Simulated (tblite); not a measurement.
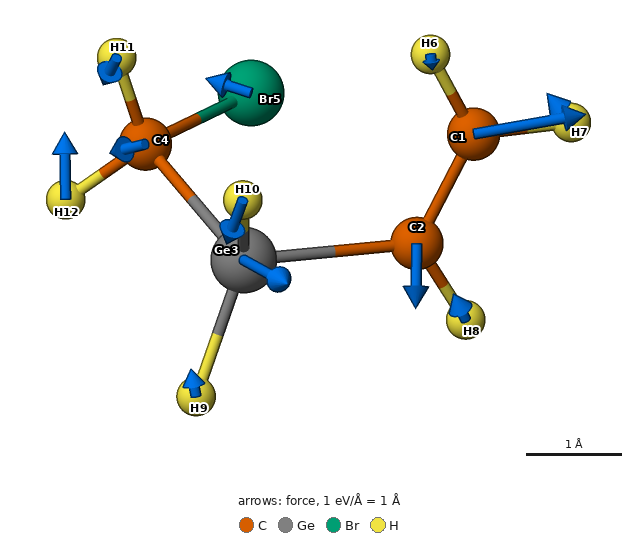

Starting geometry of C₃H₇BrGe with the computed forces as blue arrows. The picture is a ball-and-stick view, seen at a tilt.

These are results of GFN2-xTB geometry optimisation, gas phase (tblite), not measurements. 

**Is this structure relaxed? If not, where do the atoms go?**

It isn't relaxed: the largest force vector, on Ge3, is 1.25 eV/Å. The final displacements have little in common with the starting forces (cosine between the two patterns 0.17). The atom that moves furthest after the best rigid fit is Br5 (1.64 Å). Largest moves by element: Br 1.64 Å, H 1.25 Å, C 0.57 Å, Ge 0.22 Å. Some distances before and after: Ge3–H10 1.556 → 1.507 Å, Ge3–C4 1.950 → 1.988 Å, Ge3–H9 1.522 → 1.503 Å, C2–Ge3 1.931 → 1.948 Å. Among the angles between lasting bonds that change: C4–Ge3–H9 113.9° → 106.2°, Ge3–C4–H12 106.3° → 113.7°, C1–C2–Ge3 117.1° → 124.2°. Among other motions, groups turn about Ge3–C4 by about 50°, C2–Ge3 by about 45°. Over 125 geometry steps the energy falls by 0.353 eV. The run took 0.71 s on 1 thread of Arm Neoverse V1, on a shared host.
